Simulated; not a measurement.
A series of calculations on SiPH6Cl

**1. Relaxation**

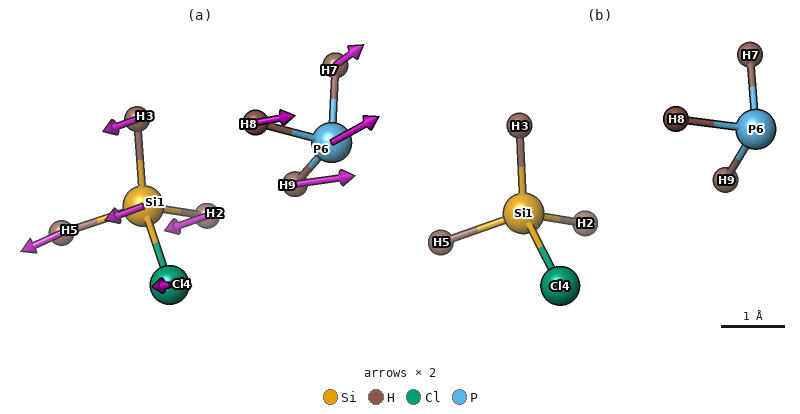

The structure of SiPH6Cl before (left) and after (right) a relaxation, at one scale. The purple arrows give the displacements, magnified 2 times.

The picture is a ball-and-stick view, seen from a free direction.

The run was meant to prepare an end point of a later path (reaction) calculation, from a guessed geometry; whether the relaxed structure still is that end point isn't judged here.

Computed with RKS B3LYP-D4/6-31G* in the program.

The input:
```yaml
crystal:
  periodic: [false, false, false]
  atoms:
    - { symbol: Si, position_ang: [-0.128053, -0.135165, -0.051876] }
    - { symbol: H, position_ang: [-0.180335, -0.197148, 1.411429] }
    - { symbol: H, position_ang: [1.254282, 0.036906, -0.536488] }
    - { symbol: Cl, position_ang: [-1.350423, 1.400139, -0.724759] }
    - { symbol: H, position_ang: [-0.6889, -1.383728, -0.624153] }
    - { symbol: P, position_ang: [1.189026, 2.702397, 1.294025] }
    - { symbol: H, position_ang: [2.432251, 2.147354, 1.719734] }
    - { symbol: H, position_ang: [1.386905, 2.322799, -0.055754] }
    - { symbol: H, position_ang: [0.464847, 1.538345, 1.658643] }
basis:
  gaussian: { orbitals: "6-31G*" }
hamiltonian:
  xc: b3lyp
  dispersion: d4
relax:
  f_tol: 0.03
  max_steps: 50
```

Command:
```bash
dft run input.yaml --threads 1 --pin off --max-ram 2048MiB --backend cpu --events-out ev --progress --plain --runs-dir out
```

Q: What changed between the two?

A: The atom that moves furthest after the best rigid fit is H9 (0.54 Å). By element the largest moves are H 0.54 Å, P 0.47 Å, Si 0.36 Å, Cl 0.18 Å. Among the contacts that change: Si1–H2 1.466 → 1.480 Å, P6–H8 1.416 → 1.422 Å, Si1–Cl4 2.075 → 2.080 Å. Among the angles between lasting bonds that change: H3–Si1–Cl4 111.1° → 108.6°, Cl4–Si1–H5 106.0° → 108.2°. The energy falls by 28.5 kJ/mol in 5 geometry steps. Largest force component: 0.73 eV/Å at the start, 0.023 eV/Å at the end.

**2. Relaxation**

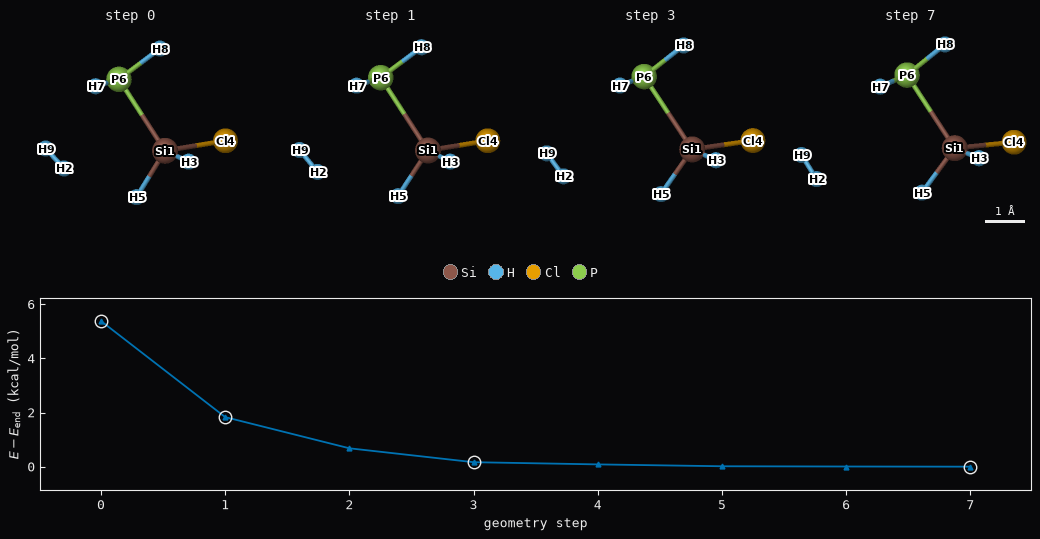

Frames of a relaxation of SiPH6Cl, marked on the history of the run. A ball-and-stick model, seen at a tilt.

The run was meant to prepare an end point of a later path (reaction) calculation, from a guessed geometry; whether the relaxed structure still is that end point isn't judged here.

Theory: RKS B3LYP-D4/6-31G* in the program. Settings: no spin polarisation; force threshold 0.03 eV/Å; at most 50 steps.

Q: Describe the path.

A: H2 moves most after the best rigid fit: 0.77 Å. By element the largest moves are H 0.77 Å, Si 0.26 Å, P 0.24 Å, Cl 0.23 Å. Near-neighbour distances that change, for instance: Si1–P6 2.208 → 2.267 Å, H2–H9 0.708 → 0.742 Å, Si1–Cl4 2.091 → 2.084 Å. Bond angles that change, for instance: H5–Si1–P6 113.6° → 109.2°, Cl4–Si1–P6 106.1° → 108.4°. After 7 geometry steps the energy has fallen by 5.38 kcal/mol. The largest force component goes from 1.2 to 0.018 eV/Å. The run took 24 s on 1 thread of Arm Neoverse V2, on a shared host, peak memory 0.14 GiB. From step 0 to 1: H2 moves most (0.19 Å), energy −3.55 kcal/mol. From step 1 to 3: H2 moves most (0.38 Å), energy −1.67 kcal/mol. From step 3 to 7: H2 moves most (0.20 Å), energy −0.17 kcal/mol.

**3. Path**

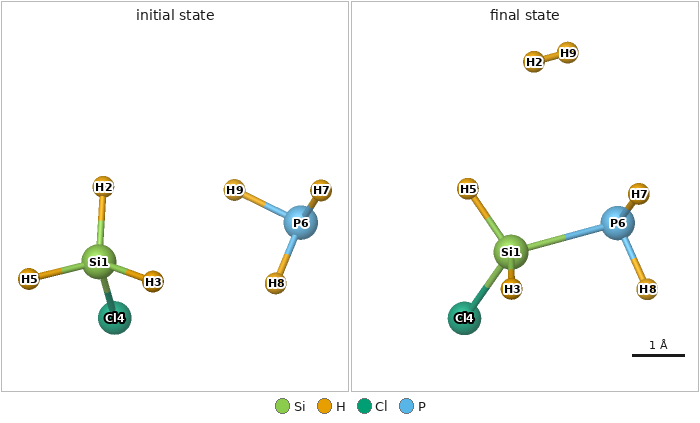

The two relaxed end points of a path for SiPH6Cl, made up at the start of SiH3Cl and PH₃. Style: ball-and-stick. Shown from a free direction.

Computed with RKS B3LYP-D4/6-31G* in the program.

Set-up: 7 movable images; climbing image; force threshold 0.05 eV/Å; iteration limit 60.

Start:
```xyz
9

Si   -0.2793   -0.4332   -0.1910
H    -0.3392   -0.5529    1.2833
H     1.1203   -0.2550   -0.6400
Cl   -1.3801    1.2342   -0.7699
H    -0.8795   -1.6289   -0.8272
P     1.4443    3.0693    1.4508
H     2.6288    2.3624    1.8102
H     1.4795    2.6197    0.1019
H     0.5848    2.0163    1.8728
```

End:
```xyz
9

Si    0.2054    0.5719   -0.6105
H    -0.0656   -0.1870    2.9953
H     1.2938   -0.0853   -1.3764
Cl   -1.2060    1.2322   -1.9936
H    -0.4490   -0.4224    0.2740
P     0.8731    2.3469    0.6309
H     1.9781    1.6400    1.1948
H     1.6545    2.9164   -0.4162
H     0.0954    0.4191    3.3924
```

Q: What barrier does the band find between them, and by what path?

A: Forward barrier 67.4 kcal/mol, backward barrier 66.6 kcal/mol, with image 4 at the top; the reaction energy is +0.8 kcal/mol. Breaking: P6–H9 (1.42 → 1.74 at the top → 3.46 Å), Si1–H2 (1.48 → 1.65 at the top → 3.69 Å). Forming: H2–H9 (2.79 → 1.18 at the top → 0.74 Å), Si1–P6 (4.23 → 2.66 at the top → 2.27 Å). The band converged in 36 iterations. The largest component of the band force went from 7.1 to 0.035 eV/Å. The climbing image converged on the top of the path. Its vibrational analysis gives one imaginary mode (1326i cm⁻¹), as a transition state must have.

Energies of the converged images:

| image | path (Å) | E (kcal/mol) |
| --- | --- | --- |
| 0 | 0.00 | 0.0 |
| 1 | 1.40 | 0.2 |
| 2 | 2.80 | 0.4 |
| 3 | 4.20 | 14.5 |
| 4 | 5.60 | 67.4 |
| 5 | 6.96 | 7.9 |
| 6 | 8.31 | 0.8 |
| 7 | 9.67 | 0.8 |
| 8 | 11.03 | 0.8 |

The geometry at the top of the path:

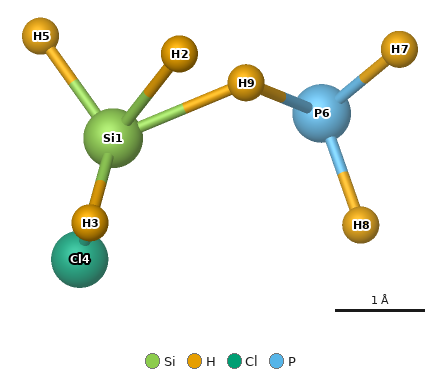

Limits of the set-up: the start holds two separate molecules, 2.8 Å apart at their closest, whose relative position is a soft coordinate.
